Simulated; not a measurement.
# Bands of 1T-HfSSe 5 layers along high-symmetry lines

1T-HfSSe 5 layers, a = 3.664 Å in the plane. The plot shows bands taken from a PBE calculation by the program (a plane-wave cutoff of 420 eV and 18 × 18 × 1 k-points). Zero is the top of the valence band.

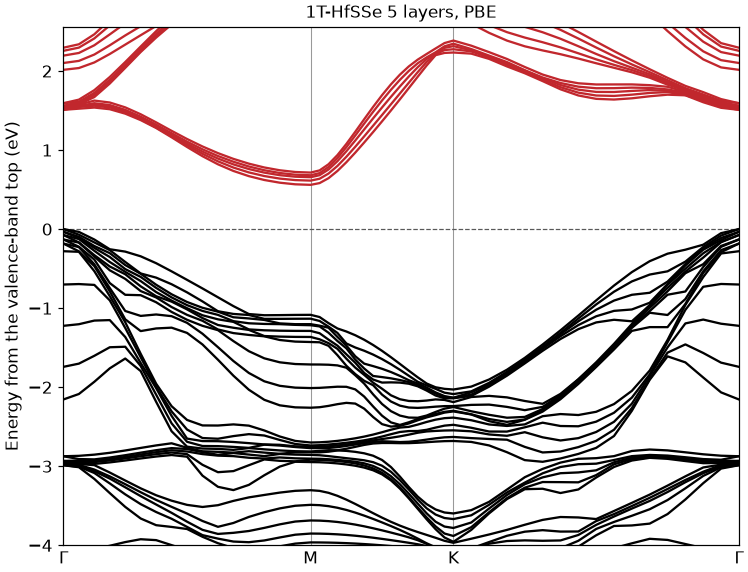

## Read from the plot

1. Where on the path is the highest filled state?
2. Where does the lowest empty state lie?
3. Is the gap on this path direct, and how large is it?

## Answers

1. At Γ.
2. At M.
3. Indirect, 0.56 eV; the smallest vertical gap is 1.51 eV.

Spin–orbit coupling is left out.

Cost of the run (SCF, bands and DOS, PBE-D3(BJ), HfSeS, 15 atoms, k-mesh 18×18×1, cutoff 420 eV): 2.8 min of wall time on 4 threads of Intel Xeon Platinum 8488C (Sapphire Rapids), shared host.
